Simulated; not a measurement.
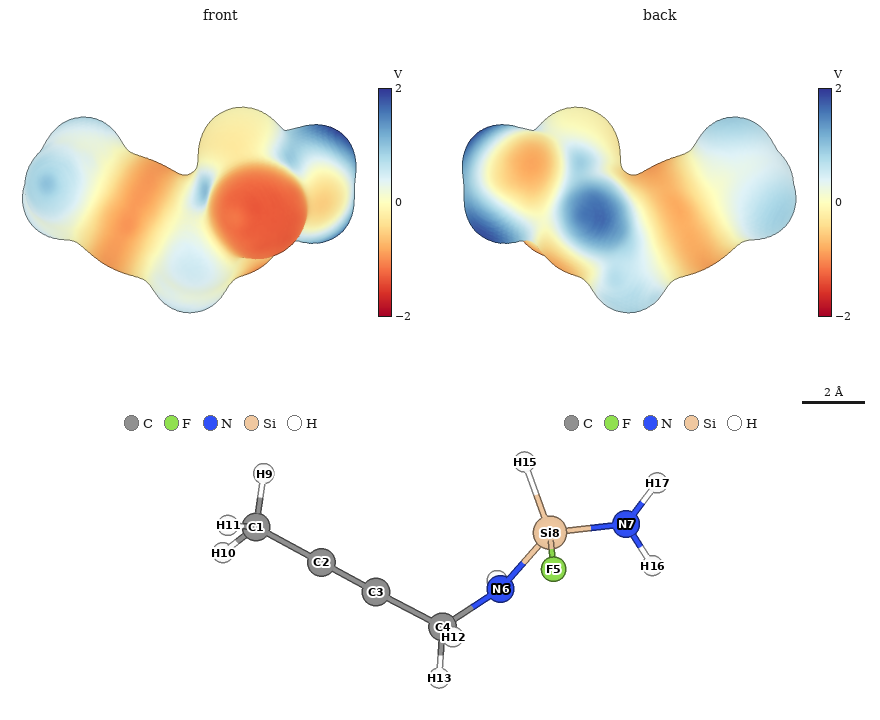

Figure. C$_{4}$H$_{9}$FN$_{2}$Si. The molecular electrostatic potential painted on the density surface at 0.002 e/bohr³, seen from the front and from behind; red is negative and blue positive. The bare structure is drawn below in the same view.

Geometry: PBE0-D3(BJ)/def2-SVP.

Theory: isolated molecule in a Gaussian basis; Kohn-Sham density functional theory, functional PBE0.

Input file:

```
crystal:
  periodic: [false, false, false]
  atoms:
    - {symbol: C, position_ang: [-3.127107, 1.761336, 1.808838]}
    - {symbol: C, position_ang: [-2.389133, 0.554252, 1.473684]}
    - {symbol: C, position_ang: [-1.770937, -0.453133, 1.202455]}
    - {symbol: C, position_ang: [-1.011717, -1.656806, 0.846320]}
    - {symbol: F, position_ang: [1.910895, -1.954108, 1.665602]}
    - {symbol: "N", position_ang: [0.053142, -1.440045, -0.112645]}
    - {symbol: N, position_ang: [2.648000, -1.461905, -1.026429]}
    - {symbol: Si, position_ang: [1.674443, -1.065729, 0.314441]}
    - {symbol: H, position_ang: [-2.624418, 2.656255, 1.409450]}
    - {symbol: H, position_ang: [-4.147061, 1.736953, 1.393911]}
    - {symbol: H, position_ang: [-3.211384, 1.885977, 2.899885]}
    - {symbol: H, position_ang: [-0.566866, -2.088724, 1.757507]}
    - {symbol: H, position_ang: [-1.713282, -2.422734, 0.468736]}
    - {symbol: H, position_ang: [-0.274798, -1.108454, -1.013616]}
    - {symbol: H, position_ang: [2.038781, 0.318476, 0.715615]}
    - {symbol: H, position_ang: [2.547454, -2.349207, -1.505397]}
    - {symbol: H, position_ang: [3.569473, -1.060623, -1.149133]}
basis:
  gaussian:
    orbitals: def2-SVPD
output:
  forces: true
  orbitals: {seedname: orbitals}
hamiltonian:
  xc: pbe0
```

Run with:

```sh
dft run input.yaml --threads 4 --pin off --max-ram 7830MiB --events-out events.jsonl --progress --plain --runs-dir runs
```

Describe the electrostatic potential map.

The most negative region (about −1.3 V, or −30 kcal/mol for a unit charge) lies over F5, the most positive (about +1.8 V, or +42 kcal/mol for a unit charge) over H16 and H17.

How polar is the molecule by this calculation?

Its dipole moment is 2.13 D.

The run behind this (17 atoms in its input) took 6.3 s on 4 threads of Arm Neoverse V2. The host was shared with other jobs. The program was a development build.
